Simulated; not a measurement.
# Simulated STM of Co monolayer on V(110), started antiferromagnetic, part 3 of 3

Wanted: filled- and empty-state images of Co monolayer on V(110), started antiferromagnetic.

Plane-wave DFT, PBE, built-in PAW (the session's first sound run).

So far, work function, upper face (eV): step 2 (relaxing the slab) 4.28.

In doubt: warnings of the run leave room for a lower electronic state, so energies may not be the lowest and differences between runs may mislead.

## 3. Images and spectra (continued)

Level of this step: plane-wave DFT, PBE, built-in PAW; Tersoff-Hamann images.

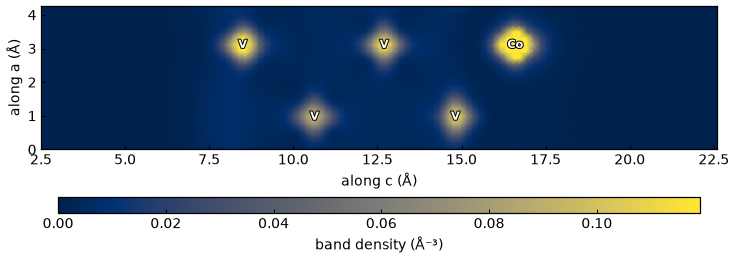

Band density in the ca plane at fractional y = 0.000, with atoms of V and Co within 0.2 Å of it. The map starts off the cell's origin, so that atoms lie inside it. The far vacuum is left out of the map.

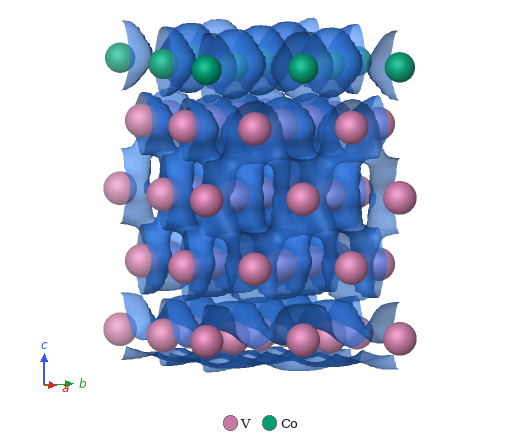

Surface of band density = 0.0073 Å⁻³, which holds about 70 % of the integral of its size. 2×2×1 cells are drawn.

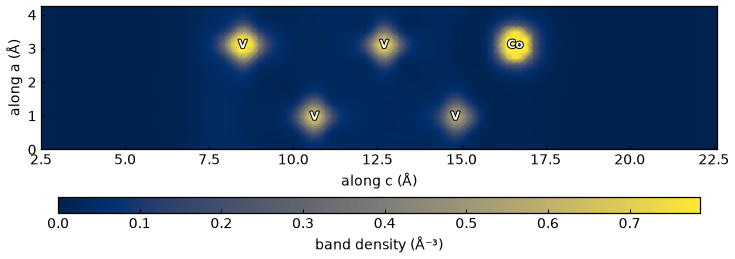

Band density in the ca plane at fractional y = 0.000, with atoms of V and Co within 0.2 Å of it. The map starts off the cell's origin, so that atoms lie inside it. The far vacuum is left out of the map.

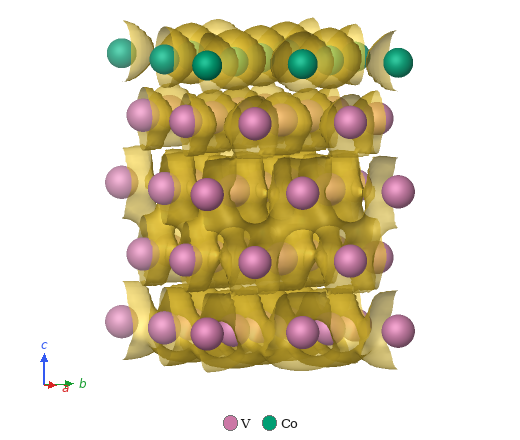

Surface of band density = 0.046 Å⁻³, which holds about 70 % of the integral of its size. 2×2×1 cells are drawn.

By hand: a state at energy E under a flat barrier decays with κ = 0.512 √(barrier in eV) Å⁻¹. For the window at +0.1 V the mean barrier is 4.27 − (+0.05) = 4.22 eV, so κ = 1.05 Å⁻¹ for states at the zone centre; the fit gives 1.16 Å⁻¹. It is larger, as for states with momentum along the surface, which decay faster.

Over the biases and setpoints the corrugation runs from 0.0016 to 0.065 Å.

## 4. A changed input

A run with a changed input: it repeats the earlier run that gave the images with kpoints.mp_grid.grid from [14, 20, 1] to [4, 5, 1]; its output block differs too.

input.yaml reads:

```yaml
crystal:
  lattice:
    - [4.2709249584, 0.0, 0.0]
    - [0.0, 3.02, 0.0]
    - [0.0, 0.0, 25.3157421248]
  atoms:
    - { symbol: V, position: [0.0, 0.0, 0.3357594637] }
    - { symbol: V, position: [0.5, 0.5, 0.3357594637] }
    - { symbol: V, position: [0.0, 0.5, 0.4201126093] }
    - { symbol: V, position: [0.5, 0.0, 0.4201126093] }
    - { symbol: V, position: [0.0, 0.0, 0.5018947262] }
    - { symbol: V, position: [0.5, 0.5, 0.5018946363] }
    - { symbol: V, position: [0.0, 0.5, 0.5855030447] }
    - { symbol: V, position: [0.5, 0.0, 0.585502968] }
    - { symbol: Co, position: [0.0, 0.0, 0.6556989436], spin: 3.0 }
    - { symbol: Co, position: [0.5, 0.5, 0.6556988565], spin: -3.0 }
magnetization:
  spin_polarized: true
kpoints:
  mp_grid: { grid: [4, 5, 1] }
hamiltonian:
  xc: pbe
scf:
  occupations: { method: fermi_dirac, width: 0.05 }
  convergence: { dr2_threshold: 1.0e-09 }
  n_extra_bands: 22
efield:
  axis: 3
  dipole_correction: true
  ramp_position: 0.97
  ramp_width: 0.06
output:
  band_densities: [{ e_range: [-0.5, 0] }, { e_range: [0, 0.5] }]
  write_potential: true
  write_density: true
  volumetric_format: npy
```

On the command line:

```
$ dft run input.yaml --threads 4 --pin off --max-ram 6144MiB --backend cpu --events-out ev --progress --plain --runs-dir out
```

Numbers of over 12 decimals in the logs are rounded to 6 here.

Output:

```text
[...]
Crystal: 10 atoms, lattice volume = 326.527 Å³
Basis set: ecut = 420 eV, 6301 PW (Γ)
Bands: 91, of which v1, the nominal top of the filled ones, is band 69 counted from 1 (68 counted from 0)
Symmetry: 4 space group operations
k-points: 9 of 20
[...]
Starting moments: Σ|m| = 6 μB on 2 of 10 sites
[...]
SCF iter   1: F=—  HF=-33557.952835 eV  |F-HF|=—  |Δ(HF+E_count)|=         —  Δρ=4.84e-2 (↑4.84e-2 ↓4.84e-2)  dr2=2.15e2  dr2_m=1.52e0  M=-0.000 μB ∫|m|=4.907 μB  β_m=0.30  ethr=3.10e-3  p=0.000 e·Å  D=1.94e-6 V/Å  ΔV_dip=-0.00 eV  dr2_dipole=1.74e0  V_vac-E_F(+/−)=9.08/9.08 eV  ⟨swp⟩=8.6  Hψ=7492  notcnv=0  defer=4
[...]
SCF iter  26: F=-33547.915536 eV  HF=-33547.915536 eV  |F-HF|=6.91e-10  |Δ(HF+E_count)|=  1.31e-10  Δρ=2.78e-7 (↑2.72e-7 ↓2.78e-7)  dr2=8.40e-10  dr2_m=7.78e-11  M=-0.000 μB ∫|m|=2.912 μB  ethr=1.00e-12  p=0.040 e·Å  D=2.23e-2 V/Å  ΔV_dip=-0.57 eV  dr2_dipole=1.06e-10  V_vac-E_F(+/−)=4.25/4.81 eV  ⟨swp⟩=11.3  Hψ=7631  notcnv=0
SCF 1 converged in 26 iterations: F = -33547.915536 eV  dr2 = 8.40e-10
[...]
SCF iter   4: F=—  HF=-33548.102776 eV  |F-HF|=—  |Δ(HF+E_count)|=    3.00e0  Δρ=6.57e-3 (↑6.57e-3 ↓3.88e-3)  dr2=6.12e-1  dr2_m=6.90e-3  M=-2.690 μB ∫|m|=3.263 μB  ethr=1.63e-6  p=0.025 e·Å  D=1.40e-2 V/Å  ΔV_dip=-0.35 eV  dr2_dipole=3.22e-2  V_vac-E_F(+/−)=4.47/4.83 eV  ⟨swp⟩=1.1  Hψ=6530  notcnv=0
this SCF's setup event announced max_iter 4: a cap that the engine derives, which gives way to 174 iterations because this look along open shells stands lower than the state that it set out from. From here on the SCF can send more iterations than it announced.
SCF iter   5: F=—  HF=-33548.075953 eV  |F-HF|=—  |Δ(HF+E_count)|=   2.68e-2  Δρ=1.47e-4 (↑1.47e-4 ↓1.28e-4)  dr2=1.20e-3  dr2_m=6.99e-6  M=-2.741 μB ∫|m|=3.313 μB  ethr=7.25e-7  p=0.046 e·Å  D=2.53e-2 V/Å  ΔV_dip=-0.64 eV  dr2_dipole=4.12e-4  V_vac-E_F(+/−)=4.18/4.82 eV  ⟨swp⟩=1.5  Hψ=5256  notcnv=0
[...]
SCF iter  17: F=-33548.075921 eV  HF=-33548.075921 eV  |F-HF|=1.67e-10  |Δ(HF+E_count)|=  1.60e-10  Δρ=4.27e-8 (↑4.27e-8 ↓1.51e-8)  dr2=7.92e-11  dr2_m=7.32e-13  M=-2.743 μB ∫|m|=3.306 μB  ethr=1.00e-12  p=0.046 e·Å  D=2.52e-2 V/Å  ΔV_dip=-0.64 eV  dr2_dipole=3.60e-11  V_vac-E_F(+/−)=4.18/4.82 eV  ⟨swp⟩=1.0  Hψ=3348  notcnv=0
SCF 2 converged in 17 iterations: F = -33548.075921 eV  dr2 = 7.92e-11
[...]
SCF converged after 26 iterations
Magnetization: -0.0001 μB (69.0000 up, 69.0000 down)
Absolute magnetization: 2.9118 μB (∫|ρ↑−ρ↓|, with the PAW one-centre terms)
[...]
Per-site moments (μB) at R_I (Å): [(-0.076866, 1.078851), (0.076866, 1.078851), (0.034788, 1.057043), (-0.034786, 1.057042), (-0.044696, 1.057043), (0.044695, 1.057042), (-0.196903, 0.961934), (0.196896, 0.961934), (0.936170, 0.961934), (-0.936225, 0.961934)]
Free energy (F): -33547.915536 eV
[...]
Internal energy: -33547.779743 eV  (E = F + TS)
E sigma→0 (E₀):  -33547.847639 eV
Entropy (-TS):   -0.135794 eV (-13.579 meV/atom)
Fermi energy:    4.122316 eV
Dipole field:    D = 0.022323 V/Å  (p = 0.040282 e·Å, saw-weighted, corrected)
Work function:   Φ+ = 4.2497 eV   Φ− = 4.8149 eV
[...]
--- Band table (eV; the first three rows and the last of 18) ---
  k-point 0 ↑: bands = [... 65 lower, 4.0784, 4.3532, 4.3968, 4.4787, 4.5358, 4.5427, 4.7428, 4.9088, ... 18 higher]
  k-point 1 ↑: bands = [... 65 lower, 3.7271, 3.8605, 3.9519, 4.1764, 4.2377, 4.3485, 4.4409, 4.8052, ... 18 higher]
  k-point 2 ↑: bands = [... 65 lower, 3.4493, 3.6015, 3.6141, 3.7311, 3.8904, 4.3350, 4.3703, 4.4550, ... 18 higher]
  k-point 8 ↓: bands = [... 65 lower, 3.7861, 4.0752, 4.0941, 4.1425, 4.2842, 4.4504, 4.5113, 4.8830, ... 18 higher]
--- Band densities, each state counted as filled ---
  window                                       electrons  max residual (eV)  cut levels
  e_range: [-0.5, 0]                 4.800000 + 4.800000             3.4e-6           0
  e_range: [0, 0.5]                  3.700000 + 3.700000             8.6e-6           0
```

The job ended after 8.2 min (4 threads of Arm Neoverse N1, shared host; peak memory 1.8 GiB; 32 min of CPU time).

```csv
quantity,this run,earlier run,difference
"work function, upper face (eV)",4.250,4.271,-0.021
"work function, lower face (eV)",4.815,4.819,-0.0039
dipole along the normal (e·Å),0.04028,0.03904,0.0012
decay constant at -0.5 V (Å⁻¹),1.161,1.163,-0.0013
"corrugation at -0.5 V, setpoint from 3 Å (Å)",0.05279,0.04101,0.012
"corrugation at -0.5 V, setpoint from 3 Å, polarised tip (Å)",0.1803,0.1438,0.036
decay constant at +0.5 V (Å⁻¹),1.062,1.051,0.011
"corrugation at +0.5 V, setpoint from 3 Å (Å)",0.03608,0.04034,-0.0043
```

What moves beyond 0.01 in its unit (for the dipole 0.5 % and 5e-5 e·Å, for corrugations under 0.1 Å a tenth of their size): dipole along the normal (+0.00124 e·Å), corrugation at -0.5 V, setpoint from 3 Å, polarised tip (+0.0365 Å), corrugation at -0.5 V, setpoint from 3 Å (+0.0118 Å), work function, upper face (-0.0213 eV) and decay constant at +0.5 V (+0.0112 Å⁻¹), among others.

The change shows in the results, which are not taken further.

## 5. A changed input

Another changed input: it repeats the earlier run that gave the images with efield.dipole_correction from true to false, efield.amplitude to 0.1 and efield.ramp_width from 0.06 to 0.15; its output block differs too.

Edit input.yaml of step 4 so:

```diff
@@ -19,3 +19,3 @@
 kpoints:
-  mp_grid: { grid: [4, 5, 1] }
+  mp_grid: { grid: [14, 20, 1] }
 hamiltonian:
@@ -28,5 +28,6 @@
   axis: 3
-  dipole_correction: true
+  dipole_correction: false
   ramp_position: 0.97
-  ramp_width: 0.06
+  ramp_width: 0.15
+  amplitude: 0.1
 output:
```

Output:

```text
[...]
Crystal: 10 atoms, lattice volume = 326.527 Å³
Basis set: ecut = 420 eV, 6301 PW (Γ)
Bands: 91, of which v1, the nominal top of the filled ones, is band 69 counted from 1 (68 counted from 0)
Symmetry: 4 space group operations
k-points: 88 of 280
[...]
Starting moments: Σ|m| = 6 μB on 2 of 10 sites
[...]
SCF iter   1: F=—  HF=-33557.916351 eV  |F-HF|=—  |Δ(HF+E_count)|=         —  Δρ=4.70e-2 (↑4.70e-2 ↓4.70e-2)  dr2=2.01e2  dr2_m=1.10e0  M=-0.000 μB ∫|m|=5.189 μB  β_m=0.30  ethr=3.10e-3  p=0.000 e·Å  V_vac-E_F(+/−)=10.28/8.20 eV  ⟨swp⟩=8.3  Hψ=72705  notcnv=0  defer=17
[...]
SCF iter  27: F=-33547.933264 eV  HF=-33547.933264 eV  |F-HF|=1.60e-10  |Δ(HF+E_count)|=  9.46e-11  Δρ=5.58e-8 (↑4.93e-8 ↓5.58e-8)  dr2=3.24e-11  dr2_m=3.82e-12  M=0.000 μB ∫|m|=2.840 μB  ethr=1.00e-12  p=0.230 e·Å  V_vac-E_F(+/−)=5.56/4.05 eV  ⟨swp⟩=1.2  Hψ=34553  notcnv=0
WARN: efield: at this solve's end the planar-averaged density reaches 6.99e-5 e/Å³ inside the ramp window [0.9305, 0.1595] (bound 1e-5 e/Å³), and -1.15e-5 e/Å³ on another of its planes; by the running means of the window's planes the mean density over a ramp is at most 6.17e-5 e/Å³, which is held to the bound (the quickstart, § The vacuum guard, A window that rings); the window's nearer edge stands 4.46 Å from this s [...]
SCF 1 converged in 27 iterations: F = -33547.933264 eV  dr2 = 3.24e-11
[...]
SCF iter   4: F=—  HF=-33547.933264 eV  |F-HF|=—  |Δ(HF+E_count)|=   1.64e-8  Δρ=3.78e-7 (↑3.78e-7 ↓3.63e-7)  dr2=2.52e-9  dr2_m=6.07e-11  M=-0.000 μB ∫|m|=2.840 μB  β_m=0.56  ethr=1.00e-12  p=0.230 e·Å  V_vac-E_F(+/−)=5.56/4.05 eV  ⟨swp⟩=1.3  Hψ=36553  notcnv=0
[...]
SCF converged after 27 iterations
Magnetization: 0.0000 μB (69.0000 up, 69.0000 down)
Absolute magnetization: 2.8392 μB (∫|ρ↑−ρ↓|, with the PAW one-centre terms)
[...]
Per-site moments (μB) at R_I (Å): [(-0.061214, 1.078851), (0.061213, 1.078851), (0.028193, 1.057043), (-0.028193, 1.057042), (-0.029485, 1.057043), (0.029486, 1.057042), (-0.180124, 0.961934), (0.180123, 0.961934), (0.968326, 0.961934), (-0.968317, 0.961934)]
Free energy (F): -33547.933264 eV
[...]
Internal energy: -33547.799449 eV  (E = F + TS)
E sigma→0 (E₀):  -33547.866357 eV
Entropy (-TS):   -0.133816 eV (-13.382 meV/atom)
Fermi energy:    3.952573 eV
Dipole field:    D = 0.127583 V/Å  (p = 0.230224 e·Å, saw-weighted)
Work function:   not extracted (applied field tilts the vacuum); planar V_es + V_field profile in the machine report
[...]
Vacuum region:   at the solve's end the planar-averaged density reaches 6.99e-5 e/Å³ inside the ramp window [0.9305, 0.1595] (bound 1e-5 e/Å³), and -1.15e-5 e/Å³ on another of its planes; by the running means of the window's planes the mean density over a ramp is at most 6.17e-5 e/Å³, which is held to the bound (the quickstart, § The vacuum guard, A window that rings)
[...]
--- Band table (eV; the first three rows and the last of 176) ---
  k-point 0 ↑: bands = [... 65 lower, 3.9050, 4.1611, 4.2238, 4.3138, 4.3563, 4.3619, 4.5588, 4.7442, ... 18 higher]
  k-point 1 ↑: bands = [... 65 lower, 3.8875, 4.1403, 4.1691, 4.2588, 4.2633, 4.3393, 4.5551, 4.7704, ... 18 higher]
  k-point 2 ↑: bands = [... 65 lower, 3.8177, 4.0093, 4.0259, 4.1632, 4.1840, 4.2966, 4.4569, 4.7756, ... 18 higher]
  k-point 87 ↓: bands = [... 65 lower, 3.7695, 4.0037, 4.0703, 4.1237, 4.1680, 4.5316, 4.5550, 5.4289, ... 18 higher]
--- Band densities, each state counted as filled ---
  window                                       electrons  max residual (eV)  cut levels
  e_range: [-0.5, 0]                 4.742857 + 4.742857             3.1e-6           0
  e_range: [0, 0.5]                  3.471429 + 3.471429             4.8e-4           0
```

Run time: 18 min. Hardware: 4 threads; peak memory 4.9 GiB; 72 min of CPU time.

```
                                                   quantity  this run  earlier run  difference
                              dipole along the normal (e·Å)    0.2302      0.03904        0.19
                             decay constant at -0.5 V (Å⁻¹)     1.246        1.163       0.083
               corrugation at -0.5 V, setpoint from 3 Å (Å)   0.03985      0.04101     -0.0012
corrugation at -0.5 V, setpoint from 3 Å, polarised tip (Å)    0.1414       0.1438     -0.0024
                             decay constant at +0.5 V (Å⁻¹)     1.138        1.051       0.088
               corrugation at +0.5 V, setpoint from 3 Å (Å)   0.04022      0.04034     -1.3e-4
```

The applied field differs between the two, so the dipoles differ in any case.

With the dipole correction off, the periodic images add a field of their own to the typed one.

Besides the dipole, what moves beyond 0.01 in its unit (for the dipole 0.5 % and 5e-5 e·Å, for corrugations under 0.1 Å a tenth of their size): decay constant at +0.5 V (+0.0878 Å⁻¹) and decay constant at -0.5 V (+0.0831 Å⁻¹).

With the ramp this near the atoms the program warns of density in it; these numbers are not the system's.

## 6. Outcome

- work function: 4.27 eV
- filled states, sample bias -0.1 V, setpoint the mean density at 3 Å: corrugation 0.063 Å, highest over Co
- filled states, sample bias -0.1 V, setpoint the mean density at 5 Å: corrugation 0.0048 Å, too flat to name a site
- filled states, sample bias -0.5 V, setpoint the mean density at 3 Å: corrugation 0.041 Å, highest over Co
- filled states, sample bias -0.5 V, setpoint the mean density at 5 Å: corrugation 0.0033 Å, too flat to name a site
- filled states, sample bias -1 V, setpoint the mean density at 3 Å: corrugation 0.022 Å, highest 0.7 Å off the nearest upper atom (Co)
- filled states, sample bias -1 V, setpoint the mean density at 5 Å: corrugation 0.0016 Å, too flat to name a site
- empty states, sample bias +0.1 V, setpoint the mean density at 3 Å: corrugation 0.065 Å, highest over Co
- empty states, sample bias +0.1 V, setpoint the mean density at 5 Å: corrugation 0.0065 Å, too flat to name a site
- empty states, sample bias +0.5 V, setpoint the mean density at 3 Å: corrugation 0.040 Å, highest over Co
- empty states, sample bias +0.5 V, setpoint the mean density at 5 Å: corrugation 0.0035 Å, too flat to name a site
- empty states, sample bias +1 V, setpoint the mean density at 3 Å: corrugation 0.043 Å, highest over Co
- empty states, sample bias +1 V, setpoint the mean density at 5 Å: corrugation 0.0042 Å, too flat to name a site

In words: The bright spots lie over Co or, by bias and height, over a point to the side of Co in the filled states and over Co in the empty states, with corrugations from 0.0016 to 0.065 Å. Between 3 and 5 Å the density falls as exp(−2κz) with κ from 1.03 to 1.19 Å⁻¹, so the current drops by a factor of 7.8 to 11 per ångström. A spin-polarised tip changes the corrugation; over all biases run the largest change is from 0.041 to 0.14 Å. Atoms of opposite moment, alike to a plain tip, then look different. Windows of 0.1 eV or less hold few states of the mesh, so their images are sensitive to sampling. The Tersoff-Hamann model takes an s-wave tip and leaves out forces between tip and sample. The in-plane cell was held at the value typed in, not relaxed. The program found another magnetic order that lies lower in at least one run, so the order shown is not the ground state. The program flags that a lower electronic or magnetic state may exist in some of these runs, so differences between them are in doubt.

[Logs are printed without paths, hosts, clocks, repeated set-up lines and the standing remarks that a program may print on its own settings, such as how far it seeks lower states.]

[Hosts, paths, dates, database ids (printed as entryN), source tags and the programs' standing remarks are cut or masked in the printed files.]
